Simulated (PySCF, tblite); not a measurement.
# C6H10BNO2: geometry, infrared bands and NMR shifts

Wanted: the infrared bands and NMR shifts of C6H10BNO2 (`C=C([BH2-][N+]#CC)COC=O`), by calculation.

The runs use tblite 0.8.0 and PySCF 2.14.0, with density-fitted response routines of our own; the level of theory stands in each step. All values are computed, except where a source is named. Atoms count from 0, in the outputs and in this text.

## (1) Starting geometry

20 atoms, charge 0, multiplicity 1; geometry from: force field or distance geometry start.

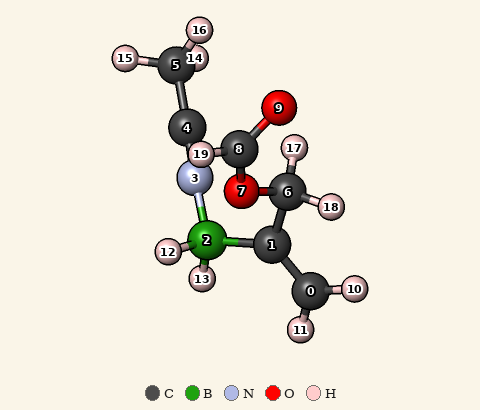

As it starts; carbon dark grey, boron green, nitrogen light blue, oxygen red, hydrogen pink, atoms numbered.

## (2) Geometry optimisation with GFN2-xTB

What the job is given:

```
{"job": {"kind": "relax", "xc": "GFN2-xTB", "basis": "xTB"}, "charge": 0, "multiplicity": 1}
C     -1.811400    -2.219300    -0.408000
C     -1.121900    -1.086500    -0.302600
B     -0.359200    -0.446600    -1.534100
N      0.997500     0.010200    -1.168400
C      2.071200     0.342100    -0.837800
C      3.395700     0.787900    -0.443000
C     -0.972600    -0.348200     0.991800
O     -1.506800     0.932500     0.768000
C     -1.564600     1.923800     1.722900
O     -1.134400     1.741600     2.888300
H     -2.296100    -2.569200     0.523300
H     -1.937000    -2.765000    -1.327300
H     -0.986200     0.529100    -1.882300
H     -0.361300    -1.178700    -2.466300
H      4.156300    -0.023500    -0.538600
H      3.652700     1.651800    -1.108400
H      3.445800     1.086900     0.616800
H      0.043200    -0.365400     1.405500
H     -1.705200    -0.866800     1.688400
H     -2.010800     2.874100     1.408800
```

Launch:

```
OMP_NUM_THREADS=1 python probes_run.py task.json out
```

The driver reads the jobs from task.json and runs them one after another.

The log of the run:

```text
step      E/eV     max force
  0    -820.37171    4.360
  1    -820.61513    4.773
  2    -820.76914    3.810
  3    -820.83994    2.798
  4    -820.92334    0.555
  5    -820.96633    0.763
  6    -821.00510    0.606
  7    -821.02059    0.282
  8    -821.03443    0.348
  9    -821.04597    0.433
 10    -821.05363    0.260
 11    -821.05805    0.152
 12    -821.06109    0.126
 13    -821.06392    0.147
 14    -821.06592    0.098
 15    -821.06716    0.068
 16    -821.06806    0.083
 17    -821.06906    0.080
 18    -821.07028    0.082
 19    -821.07172    0.088
 20    -821.07326    0.089
 21    -821.07473    0.101
 22    -821.07607    0.080
 23    -821.07730    0.066
 24    -821.07827    0.063
 25    -821.07897    0.057
 26    -821.07948    0.045
 27    -821.07995    0.044
 28    -821.08049    0.071
 29    -821.08112    0.079
 30    -821.08173    0.063
 31    -821.08226    0.048
 32    -821.08275    0.060
 33    -821.08333    0.098
 34    -821.08404    0.101
 35    -821.08476    0.074
 36    -821.08530    0.053
 37    -821.08566    0.046
 38    -821.08593    0.056
 39    -821.08622    0.050
 40    -821.08651    0.050
 41    -821.08679    0.045
 42    -821.08706    0.053
 43    -821.08735    0.048
 44    -821.08770    0.050
 45    -821.08818    0.071
 46    -821.08887    0.083
 47    -821.08986    0.091
 48    -821.09120    0.087
 49    -821.09285    0.094
 50    -821.09478    0.092
 51    -821.09628    0.407
 52    -821.09141    0.497
 53    -821.10043    0.209
 54    -821.10234    0.129
 55    -821.10560    0.357
 56    -821.10902    0.246
 57    -821.11280    0.407
 58    -821.11833    0.374
 59    -821.11767    0.754
 60    -821.12474    0.180
 61    -821.12915    0.126
 62    -821.14266    0.379
 63    -821.15037    0.292
 64    -821.16196    0.990
 65    -821.16906    0.571
 66    -821.18030    0.246
 67    -821.18593    0.448
 68    -821.19266    0.359
 69    -821.20034    0.392
 70    -821.21152    0.270
 71    -821.22031    0.805
 72    -821.23436    0.232
 73    -821.24411    0.263
 74    -821.25292    0.372
 75    -821.25596    0.281
 76    -821.26120    0.306
 77    -821.26417    0.153
 78    -821.26745    0.181
 79    -821.27057    0.132
 80    -821.27336    0.120
 81    -821.27652    0.140
 82    -821.27999    0.175
 83    -821.28167    0.183
 84    -821.28313    0.137
 85    -821.28468    0.101
 86    -821.28615    0.076
 87    -821.28721    0.064
 88    -821.28807    0.156
 89    -821.28897    0.074
 90    -821.29005    0.083
 91    -821.29107    0.066
 92    -821.29156    0.044
 93    -821.29199    0.041
 94    -821.29249    0.061
 95    -821.29299    0.043
 96    -821.29331    0.049
 97    -821.29351    0.046
 98    -821.29369    0.046
 99    -821.29396    0.042
100    -821.29432    0.044
101    -821.29466    0.047
102    -821.29491    0.053
103    -821.29513    0.067
104    -821.29544    0.078
105    -821.29587    0.078
106    -821.29613    0.234
107    -821.29672    0.047
108    -821.29708    0.080
109    -821.29744    0.057
110    -821.29776    0.066
111    -821.29822    0.080
112    -821.29863    0.079
113    -821.29895    0.059
114    -821.29918    0.037
115    -821.29942    0.048
116    -821.29972    0.063
117    -821.30007    0.058
118    -821.30035    0.035
119    -821.30050    0.029
120    -821.30058    0.026
121    -821.30067    0.022
122    -821.30081    0.028
123    -821.30102    0.038
124    -821.30128    0.046
125    -821.30159    0.052
126    -821.30199    0.048
127    -821.30250    0.059
128    -821.30300    0.058
129    -821.30331    0.041
130    -821.30344    0.031
131    -821.30350    0.018
132    -821.30356    0.017
133    -821.30363    0.018
134    -821.30371    0.024
135    -821.30380    0.022
136    -821.30388    0.025
137    -821.30397    0.025
138    -821.30405    0.024
139    -821.30412    0.015
140    -821.30416    0.012
141    -821.30419    0.012
142    -821.30421    0.010
143    -821.30422    0.009
```

The steps of the relaxation: (not every step is listed)

```
step  energy from step 0 (eV)  largest force (eV/Å)
   0                   0.0000                4.3597
   1                  -0.2434                4.7732
   2                  -0.3974                3.8099
   3                  -0.4682                2.7975
   4                  -0.5516                0.5546
   5                  -0.5946                0.7631
   6                  -0.6334                0.6061
   7                  -0.6489                0.2822
   8                  -0.6627                0.3476
  21                  -0.7030                0.1009
  34                  -0.7123                0.1010
  47                  -0.7182                0.0914
  60                  -0.7530                0.1796
  73                  -0.8724                0.2633
  86                  -0.9144                0.0763
  99                  -0.9222                0.0420
 112                  -0.9269                0.0789
 125                  -0.9299                0.0517
 138                  -0.9323                0.0239
 139                  -0.9324                0.0148
 140                  -0.9325                0.0117
 141                  -0.9325                0.0124
 142                  -0.9325                0.0104
 143                  -0.9325                0.0089
```

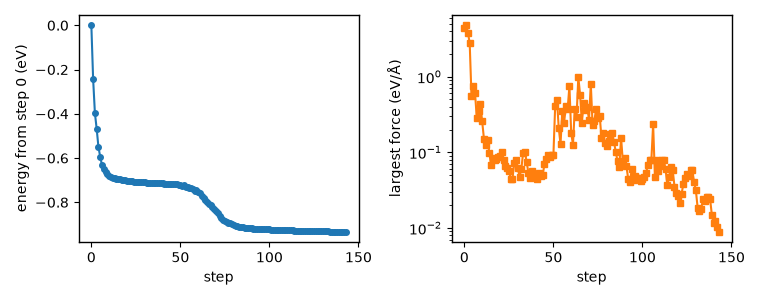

Energy and largest force along the relaxation.

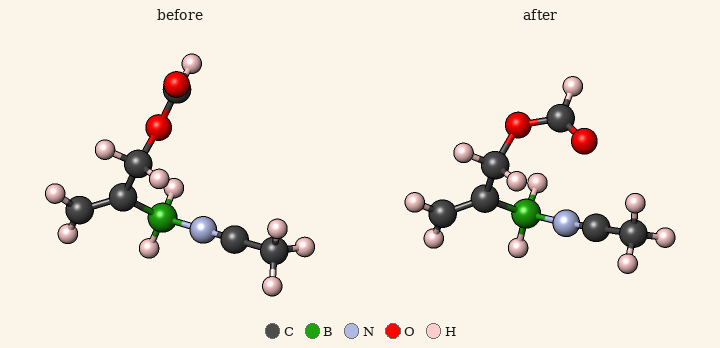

The geometry before (left) and after (right).

Close pairs (by a distance rule), those that changed most:

```
  bond  before (Å)  after (Å)  change (Å)
 O7–C8       1.378      1.302      -0.076
 C8–O9       1.256      1.204      -0.052
C6–H18       1.136      1.095      -0.041
 C1–B2       1.584      1.623      +0.039
 C6–O7       1.406      1.439      +0.033
C5–H15       1.120      1.090      -0.031
C5–H14       1.116      1.090      -0.026
 C4–C5       1.452      1.427      -0.026
```

The end geometry stands in the next job.

## (3) Harmonic vibrations with GFN2-xTB

What the job is given:

```
{"job": {"kind": "ir", "xc": "GFN2-xTB", "basis": "xTB"}, "charge": 0, "multiplicity": 1}
C     -1.830125    -2.311709    -0.444871
C     -1.204585    -1.151794    -0.311297
B     -0.541457    -0.355297    -1.559657
N      0.779305     0.125840    -1.111980
C      1.759948     0.512640    -0.656111
C      2.979432     0.992436    -0.092406
C     -1.126669    -0.535491     1.065602
O     -1.583910     0.828897     1.070446
C     -0.724154     1.784516     1.277807
O      0.453845     1.688750     1.506505
H     -2.315471    -2.817048     0.379653
H     -1.881906    -2.810116    -1.397179
H     -1.163915     0.625656    -1.836982
H     -0.343736    -1.057891    -2.497816
H      3.660758     0.160589     0.085714
H      3.446284     1.708590    -0.767946
H      2.742254     1.484472     0.851852
H     -0.092678    -0.551617     1.433667
H     -1.770981    -1.066975     1.774010
H     -1.247387     2.756231     1.227952
```

The log of the run:

```text
mode    cm-1     km/mol
  1      41.1      8.57
  2      51.4      0.31
  3      79.9      1.06
  4     100.5      0.67
  5     118.1      6.40
  6     156.9      4.49
  7     185.4      7.50
  8     218.1      1.74
  9     274.5      8.15
 10     312.8      4.67
 11     330.4      0.58
 12     354.5      9.95
 13     387.3      6.34
 14     456.8      4.70
 15     496.8     14.30
 16     668.6      2.01
 17     728.9      4.76
 18     740.5     12.64
 19     760.1      2.83
 20     801.0      3.63
 21     904.6     15.00
 22     914.5     13.63
 23     936.2     11.42
 24     946.4      8.26
 25     975.8     12.21
 26     991.6     30.89
 27     998.0     23.93
 28    1004.8     16.30
 29    1042.9     63.32
 30    1072.0    105.17
 31    1169.3     68.83
 32    1171.1     18.73
 33    1198.9     55.15
 34    1239.8     55.35
 35    1305.9      6.86
 36    1358.7     55.86
 37    1368.9      9.80
 38    1404.3     11.76
 39    1407.2     22.16
 40    1419.6      0.87
 41    1435.7      4.33
 42    1690.3      4.30
 43    1761.5    437.59
 44    2391.6     24.60
 45    2413.3    153.82
 46    2470.2    167.67
 47    2815.3    108.97
 48    2907.8     22.19
 49    2930.9     39.93
 50    3008.3      3.04
 51    3009.3      5.00
 52    3012.8      2.53
 53    3040.2     90.78
 54    3124.0     37.42
```

The strongest bands and the atoms that carry them (share of the mass-weighted mode):

```
cm⁻¹  km/mol                                 atoms
1043    63.3           H13 44 %, B2 25 %, H12 24 %
1072   105.2    N3 32 %, C5 26 %, C4 15 %, B2 10 %
1169    68.8  H18 18 %, C1 15 %, C8 14 %, H17 14 %
1762   437.6                      C8 62 %, O9 35 %
2413   153.8                              H12 77 %
2470   167.7                              H13 91 %
2815   109.0                              H19 94 %
3040    90.8                              H10 92 %
```

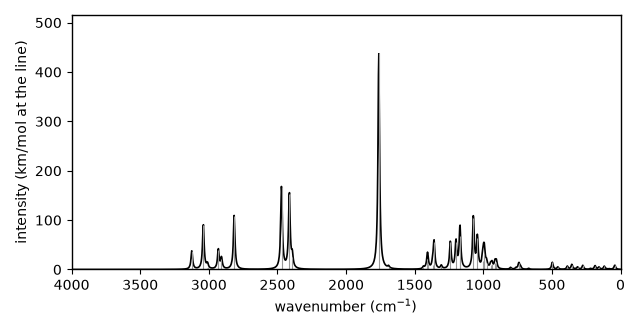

The infrared spectrum from these modes, unscaled. Lines are broadened to a width of 14 cm⁻¹ (Lorentzian).

## (4) Chemical shifts: PBE0/pcSseg-1

Settings changed since step 3:

```diff
@@ -1,2 +1,2 @@
-{"job": {"kind": "ir", "xc": "GFN2-xTB", "basis": "xTB"}, "charge": 0, "multiplicity": 1}
+{"job": {"kind": "nmr", "xc": "PBE0", "basis": "pcSseg-1"}, "charge": 0, "multiplicity": 1}
 C     -1.830125    -2.311709    -0.444871
```

Method: GIAO PBE0/pcSseg-1 NMR shielding, non-relativistic, gas phase.

The log of the run:

```text
coarse grid: 17040 points
cycle   1  E = -463.8089033959  dE =  1.643e+00  |g| = 9.462e-01  |ddm| = 3.971e+00
cycle   2  E = -463.4507126399  dE =  3.582e-01  |g| = 1.656e+00  |ddm| = 1.778e+00
cycle   3  E = -463.9866525718  dE = -5.359e-01  |g| = 2.685e-01  |ddm| = 1.167e+00
cycle   4  E = -463.9992112007  dE = -1.256e-02  |g| = 9.639e-02  |ddm| = 2.057e-01
cycle   5  E = -464.0008167663  dE = -1.606e-03  |g| = 2.615e-02  |ddm| = 6.592e-02
cycle   6  E = -464.0009369429  dE = -1.202e-04  |g| = 1.391e-02  |ddm| = 2.596e-02
cycle   7  E = -464.0009727935  dE = -3.585e-05  |g| = 3.892e-03  |ddm| = 9.553e-03
cycle   8  E = -464.0009757274  dE = -2.934e-06  |g| = 7.642e-04  |ddm| = 2.834e-03
final grid: 165584 points
cycle   9  E = -464.0787802395  dE = -4.774e-05  |g| = 1.270e-02  |ddm| = 4.058e-02
cycle  10  E = -464.0787539531  dE =  2.629e-05  |g| = 1.775e-02  |ddm| = 1.947e-02
cycle  11  E = -464.0788115137  dE = -5.756e-05  |g| = 2.359e-03  |ddm| = 1.105e-02
cycle  12  E = -464.0788125848  dE = -1.071e-06  |g| = 7.858e-04  |ddm| = 1.706e-03
cycle  13  E = -464.0788127030  dE = -1.181e-07  |g| = 2.076e-04  |ddm| = 5.823e-04
cycle  14  E = -464.0788127118  dE = -8.841e-09  |g| = 5.195e-05  |ddm| = 1.821e-04
cycle  15  E = -464.0788127123  dE = -4.908e-10  |g| = 2.355e-05  |ddm| = 4.851e-05
converged SCF energy = -464.0788127123

GIAO shielding tensors (ppm)
atom      isotropic    diamagn.    paramagn.     s11        s22        s33       span
  0 C       60.405     252.101    -191.696    -46.798     83.948    144.065    190.863
  1 C       24.565     262.096    -237.531    -97.993     14.380    157.307    255.300
  2 B      133.626     190.803     -57.178    120.867    131.851    148.159     27.293
  3 N       40.805     333.044    -292.239   -103.888    -97.098    323.402    427.290
  4 C       64.729     274.106    -209.377    -32.323    -20.197    246.708    279.032
  5 C      183.574     250.177     -66.603    171.651    177.967    201.104     29.453
  6 C      115.248     251.851    -136.603     71.023    127.415    147.304     76.280
  7 O      106.720     399.927    -293.207    -74.143    157.165    237.138    311.282
  8 C       18.778     248.749    -229.972    -79.305     56.869     78.768    158.074
  9 O      -64.207     406.391    -470.597   -349.107   -160.104    316.591    665.698
 10 H       26.163      31.193      -5.029     22.363     25.566     30.561      8.198
 11 H       26.309      31.159      -4.850     23.325     24.961     30.640      7.314
 12 H       29.184      31.363      -2.178     27.000     28.513     32.040      5.040
 13 H       29.406      31.230      -1.823     25.731     29.718     32.770      7.040
 14 H       29.502      27.540       1.962     24.741     27.187     36.579     11.837
 15 H       29.531      25.642       3.889     24.740     26.912     36.939     12.199
 16 H       28.288      29.795      -1.507     22.314     28.158     34.392     12.079
 17 H       25.510      35.628     -10.118     23.496     26.107     26.926      3.429
 18 H       27.580      32.562      -4.982     23.135     27.566     32.039      8.904
 19 H       23.422      27.507      -4.084     18.983     23.359     27.925      8.942
```

Run time: 77 s. Hardware: 1 thread of Arm Neoverse N1, shared host; peak memory 0.89 GiB.

The references, computed at this level on geometries of the same kind, shield at (ppm): ¹H TMS 31.72, ¹³C TMS 186.9, ¹⁵N NH3 267.7, ¹⁷O H2O 336.1, ¹¹B BF3·OEt2 100.1. Their shielding less the atom's gives the shift. The references are single molecules in the gas phase, so shifts against H2O, NH3 or PH3 are not on the usual liquid scales. Atoms listed in one row are averaged.

```
        atoms                                 environment  σ (ppm)  δ (ppm)  δ scaled to CDCl3
           C8                       ester carbonyl carbon     18.8    168.1              162.2
           C1             fully substituted alkene carbon     24.6    162.4              156.5
           C0                        terminal =CH2 carbon     60.4    126.5              121.6
           C4                       nitrilium-type carbon     64.7    122.2              117.3
           C6                 allylic sp3 CH2 bonded to O    115.2     71.7               68.0
           C5                methyl carbon α to a nitrile    183.6      3.4                1.4
          H19        hydrogen on an ester carbonyl carbon    23.42     8.29               7.93
          H10          hydrogen on a terminal =CH2 carbon    26.16     5.55               5.34
          H11          hydrogen on a terminal =CH2 carbon    26.31     5.41               5.20
     H17, H18  hydrogen on an allylic sp3 CH2 bonded to O    26.54     5.17               4.98
H14, H15, H16  hydrogen on a methyl carbon α to a nitrile    29.11     2.61               2.57
     H12, H13          hydrogen on a boron bonded to C, N    29.30     2.42                  –
           B2                   boron bonded to C, N, 2 H    133.6    -33.6                  –
           N3            donor nitrogen of a Lewis adduct     40.8    226.9                  –
           O9                       ester carbonyl oxygen    -64.2    400.3                  –
           O7                         ester alkoxy oxygen    106.7    229.4                  –
```

The scaled column applies a straight-line fit of computed shieldings to shifts measured in CDCl3 (root-mean-square error 0.16 ppm for H, 1.9 ppm for C).

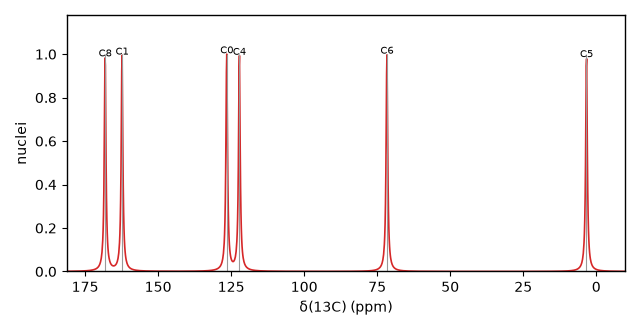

¹³C lines at the computed shifts, without couplings. Lines are broadened to a width of 0.66 ppm (Lorentzian).

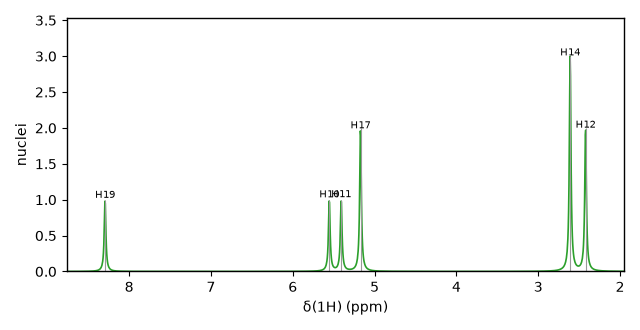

¹H lines at the computed shifts, without couplings. Lines are broadened to a width of 0.02 ppm (Lorentzian).

Charges from the same density, by scheme (e):

```
atoms  Mulliken    IAO  Hirshfeld  ESP fit
   C0     -0.13  -0.32      -0.11    -0.50
   C1     -0.43  -0.08      -0.06     0.04
   B2      0.18  -0.27      -0.06    -0.03
   N3     -0.30   0.02      -0.01    -0.24
   C4      0.20   0.25       0.18     0.51
   C5     -0.18  -0.46      -0.07    -0.56
   C6      0.09  -0.07       0.00     0.06
   O7     -0.42  -0.31      -0.08    -0.35
   C8      0.46   0.41       0.18     0.58
   O9     -0.47  -0.50      -0.25    -0.55
```

Hirshfeld charges:

C0 -0.11; C1 -0.06; B2 -0.06; N3 -0.01; C4 0.18; C5 -0.07; C6 0.00; O7 -0.08; C8 0.18; O9 -0.25; H10 0.03; H11 0.04; H12 -0.09; H13 -0.08; H14 0.08; H15 0.08; H16 0.08; H17 0.03; H18 0.05; H19 0.06

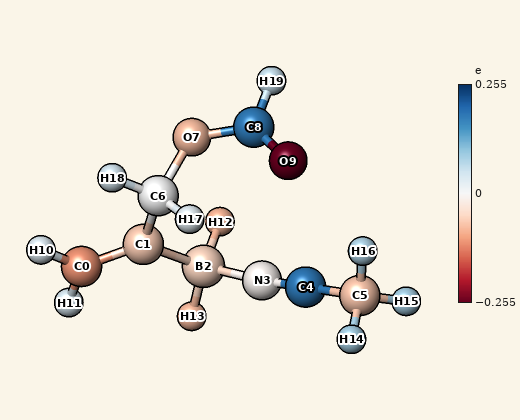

Hirshfeld charges, as colours on the atoms.

Mayer bond orders: C0–C1 2.02, C1–B2 0.80, B2–N3 0.72, N3–C4 2.60, C4–C5 1.06, C1–C6 1.02, C6–O7 0.82, O7–C8 1.20, C8–O9 1.85.

## (5) Results

| quantity | value |
| --- | --- |
| strongest single infrared mode (GFN2-xTB) | 1762 cm⁻¹, 438 km/mol |
| zero-point energy (GFN2-xTB) | 94.5 kcal/mol |
| ¹³C shifts against TMS (PBE0/pcSseg-1) | 168.1, 162.4, 126.5, 122.2, 71.7, 3.4 ppm |
| ¹H shifts against TMS (PBE0/pcSseg-1) | 8.29, 5.55, 5.41, 5.17, 2.61, 2.42 ppm |
| ¹¹B shifts against BF3·OEt2 (PBE0/pcSseg-1) | -33.6 ppm |
| ¹⁵N shifts against NH3 (PBE0/pcSseg-1) | 226.9 ppm |
| ¹⁷O shifts against H2O (PBE0/pcSseg-1) | 400.3, 229.4 ppm |

In words: Over 143 steps the energy fell by 0.933 eV; of the bonded pairs, O7–C8 changed most, 1.378 to 1.302 Å. No mode is imaginary among the 54: a minimum at this level. The strongest single mode, at 1762 cm⁻¹, moves mainly C8 and O9. GFN2-xTB is a fitted tight-binding method: band positions and strengths are rough. Its intensities can rank the bands wrongly. The most deshielded carbon is C8 (ester carbonyl carbon), at 168.1 ppm: it is a carbonyl in resonance with an O or N lone pair, the region of acids, esters and amides. At PBE0/pcSseg-1: Shielding is most anisotropic at O9 (span 666 ppm, paramagnetic term -471 ppm).
